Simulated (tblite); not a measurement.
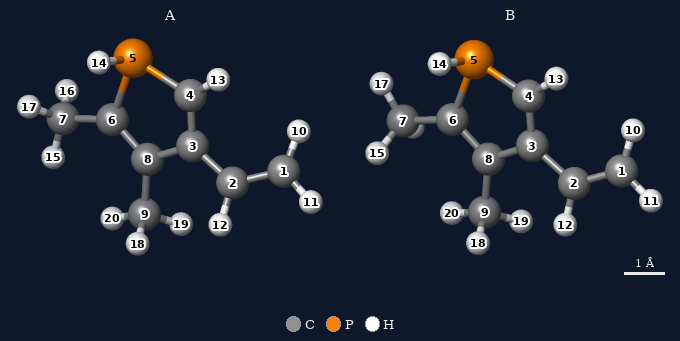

Two geometries of C$_{8}$H$_{11}$P, drawn at one scale. One is the start of a relaxation, the other its converged end. Style: ball-and-stick. Shown at a tilt.

Theory: GFN2-xTB geometry optimisation, gas phase in tblite 0.8.0. 

Which geometry has the lower energy?

Answer. Structure B is the relaxed one. Over 140 geometry steps the energy falls by 19.0 kJ/mol. The atom that moves furthest after the best rigid fit is H16 (0.93 Å). Largest moves by element: H 0.93 Å, C 0.14 Å, P 0.05 Å. Near-neighbour distances that change, for instance: P5–C6 1.873 → 1.816 Å, C4–P5 1.849 → 1.793 Å, C1–C2 1.352 → 1.328 Å, C3–C8 1.478 → 1.459 Å. Among the angles between lasting bonds that change: C7–C6–C8 131.1° → 126.8°, C2–C3–C8 125.1° → 121.9°, C3–C8–C9 118.7° → 121.7°. Groups turn about C6–C7 by about 50°. Cost: 1.7 s on 1 thread of Intel(R) Xeon(R) Platinum 8259CL CPU @ 2.50GHz, with other jobs on the host.
